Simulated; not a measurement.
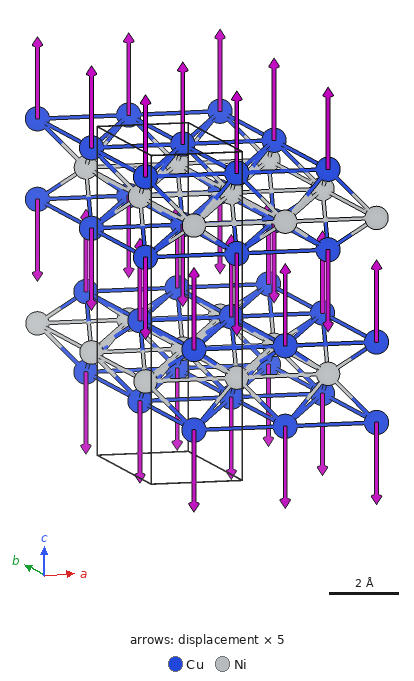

A relaxation of crystalline Cu2Ni (built on the 2H molybdenite_194 type) (coarse preliminary run). The starting structure is drawn; purple arrows show the displacements (the part carried along by the change of the cell is left out), 5 times their true length.

A ball-and-stick model of the cell of the calculation, repeated 3 × 3 × 1 with one cell outlined, seen from a free direction.

Case: 2H molybdenite type (P6_3/mmc, No. 194).

All numbers below come from DFT PBE, scalar-relativistic, plane waves, PAW.

Input
```yaml
crystal:
  lattice:
    - [2.6998521964, 0.0, 0.0]
    - [-1.3499260982, 2.3381405886, 0.0]
    - [0.0, 0.0, 10.5013179172]
  atoms:
    - { symbol: Cu, position: [0.3333333333, 0.6666666667, 0.6275] }
    - { symbol: Cu, position: [0.6666666667, 0.3333333333, 0.1275] }
    - { symbol: Cu, position: [0.3333333333, 0.6666666667, 0.8725] }
    - { symbol: Cu, position: [0.6666666667, 0.3333333333, 0.3725] }
    - { symbol: Ni, position: [0.3333333333, 0.6666666667, 0.25], spin: 0.25 }
    - { symbol: Ni, position: [0.6666666667, 0.3333333333, 0.75], spin: 0.25 }
basis:
  ecutwfc: 420
kpoints:
  mp_grid: { grid: [6, 6, 2] }
hamiltonian:
  xc: pbe
scf:
  occupations: { method: gaussian, width: 0.1 }
  lower_state_search: "off"
output:
  forces: true
  stress: true
  eigenvalues: true
  populations: true
magnetization:
  spin_polarized: true
relax:
  adjacent_minimum: "off"
  f_tol: 0.04
  max_steps: 70
  cell: { stress_tol: 0.4 }
```

Run as
```bash
dft run input.yaml --threads 1 --pin off --max-ram 2560MiB --backend cpu --events-out ev --progress --plain --runs-dir out
```

What did the optimiser do to the structure, and how much energy did it gain?

The largest moves relative to the cell, 0.53 Å, are those of Cu1, Cu2, Cu3 and Cu4. Cu1 goes along −c. Ni stays in place. The volume changes by +4.2 %, with a = b 2.700 → 2.521 Å (−6.6 %), c 10.501 → 12.550 Å (+19.5 %). Near-neighbour distances that change, for instance: Cu1–Cu3 2.573 → 4.134 Å, Cu1–Cu4 3.098 → 2.589 Å, Cu1–Ni6 2.021 → 2.528 Å, Ni5–Ni5 2.700 → 2.521 Å. The space group stays P6_3/mmc (No. 194). After 10 accepted moves (12 points after the start) the energy has fallen by 1698 meV per atom. Largest force component: 9.1 eV/Å at the start, 0.0015 eV/Å at the end. The pressure goes from 82.16 to −0.02 GPa. At 2 points the geometry stayed and the basis and grid were re-selected for the new cell (energy shift of 12.0 meV per atom at most each time). The program noted that the starting moments weren't kept. The run may lie on a higher electronic state than the lowest, so the end point isn't shown to be the ground-state structure. The run took 79 s on 1 thread of Intel(R) Xeon(R) 6975P-C (Granite Rapids), with other jobs on the host, peak memory 0.48 GiB.

Limits of the set-up: the k-point mesh may be coarse for a cell with partly filled bands.
